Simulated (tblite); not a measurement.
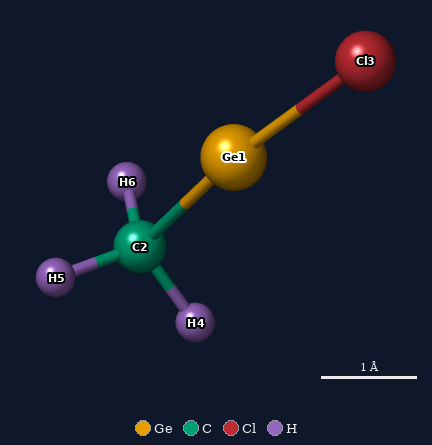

Figure 1. The input geometry (ball-and-stick view, seen at a tilt; atoms are numbered from 1 in the order of the input). Sticks mark near contacts. Bond lengths as drawn: Cl–Ge 2.21 Å, C–Ge 1.96 Å and C–H 1.02 to 1.04 Å.

## Run report: CH3ClGe, geometry relaxation

The run: geometry relaxation of CH3ClGe, SMILES [CH3][Ge][Cl]. Method and program: GFN2-xTB geometry optimisation, gas phase (tblite 0.8.0).

Input
```
{"job": {"kind": "relax", "xc": "GFN2-xTB", "basis": "xTB"}, "charge": 0, "multiplicity": 1}
Ge     0.397255     0.792881    -0.607802
C      0.278361     0.903002     1.344913
Cl     0.205319     0.781014    -2.806659
H     -0.647856     0.534898     1.624569
H      1.031991     0.343150     1.749334
H      0.370501     1.909630     1.590754
```

The first line tells a small driver script what to run in tblite; the rest is the geometry in Å.

Hardware: 1 CPU thread, shared host.

Launch command:
```bash
OMP_NUM_THREADS=1 python <driver script> task.json out
```

Log
```
step      E/eV     max force
  0    -275.00938    3.142
  1    -275.45677    3.041
  2    -276.13851    2.175
  3    -276.31821    1.797
  4    -276.45564    1.401
  5    -276.59388    1.334
  6    -276.66319    1.263
  7    -276.76679    1.096
  8    -276.85797    1.044
  9    -276.93307    1.046
 10    -277.07317    1.464
 11    -277.21040    1.683
 12    -277.33265    1.619
 13    -277.43453    1.252
 14    -277.50208    0.896
 15    -277.54618    0.884
 16    -277.57339    0.993
 17    -277.62663    0.950
 18    -277.67973    0.800
 19    -277.69814    0.570
 20    -277.71239    0.318
 21    -277.71697    0.137
 22    -277.71793    0.115
 23    -277.71847    0.066
 24    -277.71901    0.075
 25    -277.71933    0.061
 26    -277.71954    0.040
 27    -277.71969    0.041
 28    -277.71982    0.040
 29    -277.71997    0.046
 30    -277.72011    0.045
 31    -277.72019    0.025
 32    -277.72022    0.012
 33    -277.72022    0.009
 34    -277.72023    0.009
 35    -277.72025    0.014
 36    -277.72027    0.025
 37    -277.72033    0.041
 38    -277.72044    0.058
 39    -277.72063    0.068
 40    -277.72091    0.065
 41    -277.72124    0.095
 42    -277.72171    0.128
 43    -277.72230    0.123
 44    -277.72285    0.091
 45    -277.72313    0.059
 46    -277.72317    0.070
 47    -277.72343    0.021
 48    -277.72349    0.016
 49    -277.72361    0.014
 50    -277.72363    0.006
```

Trajectory as extended XYZ (Å, eV, eV/Å), 26 frames, from step=0 to step=50
```
6
Properties=species:S:1:pos:R:3:forces:R:3 step=0 energy=-275.00938
Ge    0.3973    0.7929   -0.6078    2.6760  -0.8730  -0.6110
C     0.2784    0.9030    1.3449   -1.6250   0.7750  -0.2850
Cl    0.2053    0.7810   -2.8067   -1.1570   0.2690  -2.9090
H    -0.6479    0.5349    1.6246   -1.8870  -0.6100   1.4460
H     1.0320    0.3432    1.7493    1.8860  -1.3430   1.2450
H     0.3705    1.9096    1.5908    0.1080   1.7820   1.1130
6
Properties=species:S:1:pos:R:3:forces:R:3 step=2 energy=-276.13851
Ge    0.5735    0.7346   -0.6534    1.9750  -0.6240  -0.6650
C     0.2129    0.9269    1.3607    0.0590  -0.0920   0.5850
Cl    0.1304    0.7997   -2.9638   -0.8040   0.2450  -0.1230
H    -0.7418    0.5082    1.7084    0.3720   0.4070   0.4400
H     1.0882    0.3041    1.7905   -1.2610   0.8570  -0.4580
H     0.3723    1.9912    1.6527   -0.3410  -0.7930   0.2190
6
Properties=species:S:1:pos:R:3:forces:R:3 step=4 energy=-276.45564
Ge    0.7382    0.6819   -0.7033    0.6710  -0.1900  -0.3860
C     0.1843    0.9359    1.3786    0.4690  -0.3510  -0.2480
Cl    0.0618    0.8188   -3.0330   -0.2640   0.1100   1.0750
H    -0.7674    0.5160    1.7654    0.6270   0.4750  -0.0650
H     1.0632    0.3191    1.7963   -1.1510   0.7270  -0.3320
H     0.3556    1.9930    1.6912   -0.3520  -0.7700  -0.0440
6
Properties=species:S:1:pos:R:3:forces:R:3 step=6 energy=-276.66319
Ge    0.8508    0.6481   -0.7491    0.1110  -0.0050  -0.1170
C     0.1878    0.9266    1.3552   -0.3190   0.1180  -1.0280
Cl    0.0157    0.8340   -2.9860   -0.0590   0.0510   1.2610
H    -0.7394    0.5494    1.7836   -0.1060   0.0100  -0.2490
H     0.9951    0.3594    1.7874    0.4460  -0.4000   0.2800
H     0.3256    1.9471    1.7039   -0.0730   0.2270  -0.1470
6
Properties=species:S:1:pos:R:3:forces:R:3 step=8 energy=-276.85797
Ge    0.9206    0.6309   -0.7844    0.5340  -0.1060   0.5270
C     0.1873    0.9191    1.2513   -0.1210   0.1730   0.0840
Cl   -0.0146    0.8483   -2.7931   -0.4220   0.1310   0.4860
H    -0.7062    0.5832    1.7536   -0.8150  -0.4050  -0.5120
H     0.9543    0.3743    1.7856    0.6620  -0.4980  -0.0730
H     0.2941    1.9088    1.6821    0.1630   0.7050  -0.5120
6
Properties=species:S:1:pos:R:3:forces:R:3 step=10 energy=-277.07317
Ge    1.0393    0.6033   -0.7772    0.5370  -0.0830   1.0050
C     0.1829    0.9184    1.1689    0.3700  -0.1400   1.4090
Cl   -0.0828    0.8741   -2.5679   -0.6500   0.1740  -0.0670
H    -0.7327    0.5871    1.6805   -0.2790  -0.2650  -0.9580
H     0.9538    0.3587    1.7715   -0.1850   0.1620  -0.5970
H     0.2750    1.9229    1.6192    0.2080   0.1520  -0.7910
6
Properties=species:S:1:pos:R:3:forces:R:3 step=12 energy=-277.33265
Ge    1.1756    0.5761   -0.7168    0.1550   0.0280   0.8440
C     0.1912    0.9147    1.1133    0.6440  -0.3780   1.4360
Cl   -0.1818    0.9095   -2.2869   -0.5990   0.1430  -0.3070
H    -0.7787    0.5755    1.5426    0.3840  -0.0520  -0.9640
H     0.9635    0.3345    1.7379   -0.7910   0.6450  -0.4320
H     0.2657    1.9543    1.5051    0.2060  -0.3850  -0.5770
6
Properties=species:S:1:pos:R:3:forces:R:3 step=14 energy=-277.50208
Ge    1.2429    0.5699   -0.6326   -0.0510   0.0580   0.0280
C     0.2188    0.9023    1.1105    0.2580  -0.2140   0.4180
Cl   -0.2639    0.9369   -2.0823   -0.3430   0.0690  -0.2930
H    -0.7971    0.5581    1.3922    0.6000   0.0480  -0.5300
H     0.9605    0.3283    1.7128   -0.6160   0.4880   0.4320
H     0.2744    1.9691    1.3945    0.1520  -0.4490  -0.0550
6
Properties=species:S:1:pos:R:3:forces:R:3 step=16 energy=-277.57339
Ge    1.2420    0.5752   -0.6130   -0.0700   0.0310  -0.3140
C     0.2381    0.8927    1.1303    0.0800   0.0530  -0.5460
Cl   -0.2952    0.9444   -2.0715   -0.1370   0.0240  -0.0430
H    -0.7706    0.5537    1.3340   -0.0740  -0.1340  -0.2320
H     0.9338    0.3490    1.7429    0.1050  -0.1100   0.9820
H     0.2875    1.9496    1.3724    0.0960   0.1360   0.1540
6
Properties=species:S:1:pos:R:3:forces:R:3 step=18 energy=-277.67973
Ge    1.2639    0.5811   -0.6113    0.0960  -0.0800  -0.7900
C     0.2997    0.8684    1.1081    0.0320  -0.1460   0.2970
Cl   -0.3894    0.9689   -1.9933    0.1680  -0.0390   0.2170
H    -0.7253    0.5351    1.1682   -0.2600  -0.1270  -0.0690
H     0.8703    0.3885    1.8966    0.0240  -0.1510   0.2520
H     0.3163    1.9227    1.3268   -0.0590   0.5430   0.0930
6
Properties=species:S:1:pos:R:3:forces:R:3 step=20 energy=-277.71239
Ge    1.2722    0.5785   -0.6532    0.0220  -0.0540  -0.2040
C     0.3187    0.8580    1.1175   -0.0500   0.1940   0.2480
Cl   -0.4049    0.9728   -1.9770    0.0740  -0.0130   0.1370
H    -0.7201    0.5259    1.1282    0.0790  -0.0180  -0.0180
H     0.8490    0.3957    1.9538   -0.0590  -0.0820  -0.1040
H     0.3207    1.9336    1.3259   -0.0650  -0.0260  -0.0600
6
Properties=species:S:1:pos:R:3:forces:R:3 step=22 energy=-277.71793
Ge    1.2832    0.5739   -0.6629   -0.0110  -0.0390   0.0340
C     0.3190    0.8627    1.1174    0.0050   0.0400   0.0320
Cl   -0.4077    0.9749   -1.9393   -0.0220   0.0100  -0.0150
H    -0.7194    0.5255    1.1158    0.1140  -0.0080  -0.0160
H     0.8452    0.3907    1.9487   -0.0510  -0.0270  -0.0420
H     0.3152    1.9369    1.3154   -0.0350   0.0230   0.0060
6
Properties=species:S:1:pos:R:3:forces:R:3 step=24 energy=-277.71901
Ge    1.2838    0.5709   -0.6611    0.0030  -0.0380   0.0180
C     0.3226    0.8657    1.1187    0.0440  -0.0040  -0.0370
Cl   -0.4130    0.9768   -1.9287   -0.0180   0.0110  -0.0230
H    -0.7107    0.5234    1.1044    0.0070  -0.0190  -0.0030
H     0.8397    0.3885    1.9507   -0.0100  -0.0050  -0.0010
H     0.3131    1.9391    1.3111   -0.0250   0.0550   0.0450
6
Properties=species:S:1:pos:R:3:forces:R:3 step=26 energy=-277.71954
Ge    1.2828    0.5668   -0.6613   -0.0070  -0.0280  -0.0030
C     0.3263    0.8686    1.1193    0.0080   0.0150  -0.0320
Cl   -0.4151    0.9779   -1.9316    0.0080   0.0060   0.0050
H    -0.7048    0.5212    1.1016   -0.0280  -0.0100  -0.0150
H     0.8359    0.3874    1.9528    0.0320   0.0090   0.0080
H     0.3104    1.9426    1.3144   -0.0120   0.0080   0.0370
6
Properties=species:S:1:pos:R:3:forces:R:3 step=28 energy=-277.71982
Ge    1.2816    0.5626   -0.6619   -0.0100  -0.0180  -0.0060
C     0.3269    0.8714    1.1180   -0.0310   0.0080   0.0170
Cl   -0.4133    0.9783   -1.9354    0.0100   0.0050   0.0090
H    -0.7044    0.5203    1.1039    0.0020   0.0070  -0.0280
H     0.8374    0.3870    1.9502    0.0320   0.0240  -0.0070
H     0.3073    1.9450    1.3203   -0.0030  -0.0250   0.0150
6
Properties=species:S:1:pos:R:3:forces:R:3 step=30 energy=-277.72011
Ge    1.2798    0.5566   -0.6615   -0.0030  -0.0080  -0.0010
C     0.3260    0.8745    1.1172   -0.0200  -0.0160   0.0370
Cl   -0.4113    0.9794   -1.9354    0.0000   0.0070  -0.0020
H    -0.7047    0.5195    1.1023    0.0240   0.0120  -0.0150
H     0.8419    0.3883    1.9463    0.0030   0.0260  -0.0160
H     0.3038    1.9464    1.3262   -0.0030  -0.0210  -0.0040
6
Properties=species:S:1:pos:R:3:forces:R:3 step=32 energy=-277.72022
Ge    1.2790    0.5538   -0.6612   -0.0010  -0.0040   0.0000
C     0.3261    0.8748    1.1181    0.0050  -0.0090   0.0040
Cl   -0.4120    0.9806   -1.9340    0.0010   0.0070  -0.0020
H    -0.7033    0.5190    1.0980    0.0040   0.0000   0.0060
H     0.8430    0.3903    1.9467   -0.0030   0.0070  -0.0010
H     0.3027    1.9460    1.3275   -0.0060  -0.0010  -0.0070
6
Properties=species:S:1:pos:R:3:forces:R:3 step=34 energy=-277.72023
Ge    1.2790    0.5535   -0.6613   -0.0020  -0.0050   0.0000
C     0.3266    0.8743    1.1183    0.0020   0.0020  -0.0060
Cl   -0.4124    0.9812   -1.9339    0.0030   0.0070   0.0010
H    -0.7027    0.5190    1.0975   -0.0030  -0.0050   0.0060
H     0.8425    0.3910    1.9476    0.0040  -0.0010   0.0060
H     0.3025    1.9456    1.3269   -0.0040   0.0010  -0.0080
6
Properties=species:S:1:pos:R:3:forces:R:3 step=36 energy=-277.72027
Ge    1.2787    0.5514   -0.6617   -0.0020  -0.0050   0.0010
C     0.3276    0.8734    1.1183   -0.0170   0.0160  -0.0100
Cl   -0.4121    0.9838   -1.9338    0.0040   0.0070   0.0030
H    -0.7018    0.5182    1.0981   -0.0040  -0.0140   0.0030
H     0.8427    0.3928    1.9490    0.0140  -0.0090   0.0130
H     0.3006    1.9450    1.3252    0.0040   0.0050  -0.0100
6
Properties=species:S:1:pos:R:3:forces:R:3 step=38 energy=-277.72044
Ge    1.2760    0.5402   -0.6620    0.0000  -0.0040   0.0020
C     0.3290    0.8713    1.1182   -0.0490   0.0300  -0.0070
Cl   -0.4089    0.9960   -1.9335    0.0040   0.0070   0.0040
H    -0.6998    0.5131    1.1029    0.0040  -0.0350  -0.0010
H     0.8471    0.3998    1.9521    0.0140  -0.0070   0.0130
H     0.2921    1.9441    1.3173    0.0280   0.0100  -0.0100
6
Properties=species:S:1:pos:R:3:forces:R:3 step=40 energy=-277.72091
Ge    1.2662    0.5059   -0.6606   -0.0090   0.0000  -0.0020
C     0.3294    0.8671    1.1194   -0.0530   0.0240   0.0060
Cl   -0.3973    1.0338   -1.9339    0.0080   0.0050   0.0110
H    -0.6945    0.4936    1.1188    0.0190  -0.0620   0.0010
H     0.8629    0.4206    1.9594   -0.0280   0.0330  -0.0200
H     0.2690    1.9436    1.2919    0.0630   0.0000   0.0030
6
Properties=species:S:1:pos:R:3:forces:R:3 step=42 energy=-277.72171
Ge    1.2501    0.4629   -0.6576   -0.0160   0.0020  -0.0080
C     0.3259    0.8636    1.1217    0.0240  -0.0250   0.0060
Cl   -0.3798    1.0826   -1.9345    0.0120   0.0010   0.0180
H    -0.6873    0.4631    1.1409    0.0120  -0.0440   0.0140
H     0.8823    0.4489    1.9662   -0.0820   0.0790  -0.0590
H     0.2444    1.9434    1.2584    0.0500  -0.0130   0.0290
6
Properties=species:S:1:pos:R:3:forces:R:3 step=44 energy=-277.72285
Ge    1.2338    0.4210   -0.6564   -0.0210   0.0060  -0.0110
C     0.3235    0.8598    1.1212    0.0770  -0.0450   0.0020
Cl   -0.3638    1.1310   -1.9279    0.0170  -0.0040   0.0140
H    -0.6767    0.4287    1.1587   -0.0060   0.0130   0.0170
H     0.8935    0.4826    1.9730   -0.0580   0.0530  -0.0460
H     0.2254    1.9415    1.2265   -0.0100  -0.0230   0.0240
6
Properties=species:S:1:pos:R:3:forces:R:3 step=46 energy=-277.72317
Ge    1.2183    0.3797   -0.6583   -0.0530   0.0260  -0.0150
C     0.3252    0.8531    1.1185    0.0110   0.0300   0.0280
Cl   -0.3478    1.1777   -1.9221    0.0450  -0.0220   0.0270
H    -0.6659    0.4001    1.1779    0.0220   0.0360   0.0000
H     0.9028    0.5179    1.9805   -0.0040  -0.0040  -0.0290
H     0.2029    1.9360    1.1986   -0.0210  -0.0660  -0.0110
6
Properties=species:S:1:pos:R:3:forces:R:3 step=48 energy=-277.72349
Ge    1.2216    0.3931   -0.6584   -0.0100   0.0030  -0.0020
C     0.3250    0.8549    1.1190    0.0020   0.0090   0.0030
Cl   -0.3507    1.1622   -1.9250    0.0080  -0.0020   0.0060
H    -0.6696    0.4112    1.1743    0.0040   0.0070   0.0000
H     0.9006    0.5070    1.9762    0.0030  -0.0030  -0.0020
H     0.2086    1.9362    1.2089   -0.0070  -0.0130  -0.0040
6
Properties=species:S:1:pos:R:3:forces:R:3 step=50 energy=-277.72363
Ge    1.2069    0.3652   -0.6584   -0.0040   0.0010   0.0000
C     0.3243    0.8525    1.1190   -0.0050   0.0010   0.0020
Cl   -0.3350    1.1926   -1.9242    0.0020  -0.0010   0.0010
H    -0.6631    0.3947    1.1915    0.0060   0.0000  -0.0010
H     0.9127    0.5272    1.9765   -0.0020   0.0000  -0.0020
H     0.1897    1.9325    1.1907    0.0020  -0.0010   0.0000
```

Results in brief

- outcome: converged
- total energy: −277.7236 eV
- wall time: 0.77 s
- peak memory: 0.18 GiB

Hardware: one thread of Arm Neoverse N1. The machine was shared with other jobs.
